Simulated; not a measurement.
**BH5OSSi: energies of removing a hydrogen in Python**

A script is to give energies of removing a hydrogen; the system is BH5OSSi.

All numbers are computed with an electronic-structure code, driven from Python. Level of theory: CAM-B3LYP/def2-TZVPP.

## Step 1: The system

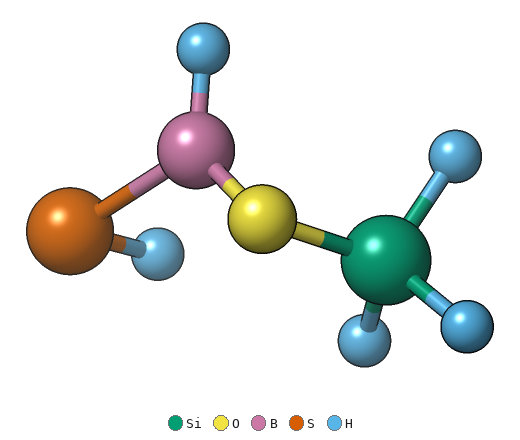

The starting structure, viewed from a chosen angle; silicon teal, oxygen yellow, boron pink, sulfur orange, hydrogen blue.

No structure file is read: the coordinates are typed or built in the script.

## Step 2: Script

bh5ossi.py

```python
# -*- coding: utf-8 -*-
"""Cost of removing each kind of hydrogen from BH5OSSi, fragments frozen."""

import dft as az


def energy_of(molecule, charge=0, unpaired=0):
    calc = (
        molecule.calculation()
        .basis(gaussian="def2-TZVPP")
        .functional("cam_b3lyp")
    )
    if charge:
        calc = calc.charge(charge)
    if unpaired:
        calc = calc.spin("collinear", total=unpaired)
    return calc.run(threads=1).report["free_energy_ev"]

GEOMETRY = """
Si   -0.95690    0.61800    0.59460
O     0.01950   -0.62390    1.08660
B     0.60370   -1.14080   -0.14780
S     2.40360   -0.51420   -0.68750
H    -1.68880    1.21320    1.74030
H    -0.21340    1.74620   -0.05090
H    -1.99240    0.16600   -0.35690
H     0.14920   -1.99860   -0.73900
H     1.76370    0.48790   -1.45650
"""

def without(molecule, index):
    rest = az.Crystal.molecule()
    for i, site in enumerate(molecule.cartesian_sites):
        if i != index:
            rest = rest.atom(site.symbol, site.position_ang)
    return rest


def main():
    bh5ossi = az.Crystal.molecule()
    for line in GEOMETRY.strip().splitlines():
        symbol, *xyz = line.split()
        bh5ossi = bh5ossi.atom(symbol, [float(v) for v in xyz])

    whole = energy_of(bh5ossi, 0)
    hydrogen = energy_of(az.Crystal.molecule().atom("H", (0, 0, 0)), 0, 1)
    print(f"E(molecule) = {whole:.5f} eV, E(H) = {hydrogen:.5f} eV")
    for index in [6, 7, 8]:
        radical = energy_of(without(bh5ossi, index), 0, 1)
        print(f"H{index}: homolysis {23.060548 * (radical + hydrogen - whole):.1f} kcal/mol")


if __name__ == "__main__":
    main()
```

## Step 3: The calls as engine input

The package turns the script's settings into the engine's input (first run):

```yaml
crystal:
  periodic: [false, false, false]
  atoms:
    - { symbol: Si, position_ang: [-0.9569, 0.618, 0.5946] }
    - { symbol: O, position_ang: [0.0195, -0.6239, 1.0866] }
    - { symbol: B, position_ang: [0.6037, -1.1408, -0.1478] }
    - { symbol: S, position_ang: [2.4036, -0.5142, -0.6875] }
    - { symbol: H, position_ang: [-1.6888, 1.2132, 1.7403] }
    - { symbol: H, position_ang: [-0.2134, 1.7462, -0.0509] }
    - { symbol: H, position_ang: [-1.9924, 0.166, -0.3569] }
    - { symbol: H, position_ang: [0.1492, -1.9986, -0.739] }
    - { symbol: H, position_ang: [1.7637, 0.4879, -1.4565] }
basis:
  gaussian:
    orbitals: def2-TZVPP
hamiltonian:
  xc: cam_b3lyp
```

## Step 4: Running it

On the command line:

```bash
python bh5ossi.py
```

Standard output:

```text
E(molecule) = -21520.26363 eV, E(H) = -13.57334 eV
H6: homolysis 95.3 kcal/mol
H7: homolysis 104.8 kcal/mol
H8: homolysis 79.8 kcal/mol
```

Run time: 80 s. Hardware: 1 thread of Arm Neoverse V1, shared host; peak memory 0.9 GiB.

## Step 5: What changed from run to run

The engine's inputs for some of the other runs:

Run 2, against run 1:

```diff
@@ -4,9 +4 @@
-    - { symbol: Si, position_ang: [-0.9569, 0.618, 0.5946] }
-    - { symbol: O, position_ang: [0.0195, -0.6239, 1.0866] }
-    - { symbol: B, position_ang: [0.6037, -1.1408, -0.1478] }
-    - { symbol: S, position_ang: [2.4036, -0.5142, -0.6875] }
-    - { symbol: H, position_ang: [-1.6888, 1.2132, 1.7403] }
-    - { symbol: H, position_ang: [-0.2134, 1.7462, -0.0509] }
-    - { symbol: H, position_ang: [-1.9924, 0.166, -0.3569] }
-    - { symbol: H, position_ang: [0.1492, -1.9986, -0.739] }
-    - { symbol: H, position_ang: [1.7637, 0.4879, -1.4565] }
+    - { symbol: H, position_ang: [0.0, 0.0, 0.0] }
@@ -17,0 +10,3 @@
+magnetization:
+  spin_polarized: true
+  initial_magnetization: 1.0
```

Run 4, against run 1:

```diff
@@ -11 +10,0 @@
-    - { symbol: H, position_ang: [0.1492, -1.9986, -0.739] }
@@ -17,0 +17,3 @@
+magnetization:
+  spin_polarized: true
+  initial_magnetization: 1.0
```

Run 5, against run 1:

```diff
@@ -12 +11,0 @@
-    - { symbol: H, position_ang: [1.7637, 0.4879, -1.4565] }
@@ -17,0 +17,3 @@
+magnetization:
+  spin_polarized: true
+  initial_magnetization: 1.0
```

## Step 6: What the script built

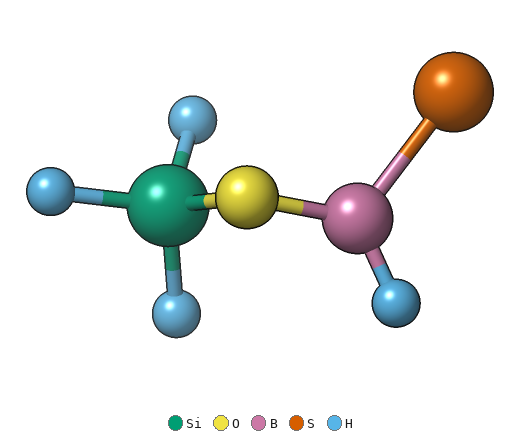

The system of run 5 as the script built it (8 atoms; silicon teal, oxygen yellow, boron pink, sulfur orange, hydrogen blue).

## Step 7: The engine's runs

The 5 runs, in the order started:

| run | system | unpaired or total moment | energy (eV) | <S²> | SCF cycles | CPU time (s) |
| --- | --- | --- | --- | --- | --- | --- |
| 1 | BH5OSSi | not set | -21520.2636 | 0.00 | 18 | 8.8 |
| 2 | H | 1 | -13.5733 | 0.75 | 9 | 0.1 |
| 3 | BH4OSSi | 1 | -21502.5564 | 0.75 | 20 | 16 |
| 4 | BH4OSSi | 1 | -21502.1443 | 0.75 | 22 | 15 |
| 5 | BH4OSSi | 1 | -21503.2297 | 0.75 | 36 | 39 |

Totals carry meaning only in balanced differences at one level of theory.

## Step 8: Results

| quantity | value |
| --- | --- |
| weakest bond to hydrogen among those tried (homolysis) | H8 (counted from 0), 79.8 kcal/mol |
| runs compared | 5 |

**Reading.** Atoms are numbered as in the script, from 0. The fragments aren't relaxed and zero-point energy is left out, so these aren't bond dissociation enthalpies. All 5 runs converged, in 9 to 36 cycles. The geometry is a force-field or estimated start, not a minimum of this method, and the basis set is short of its limit. All parts are taken at fixed geometry, without zero-point energy.
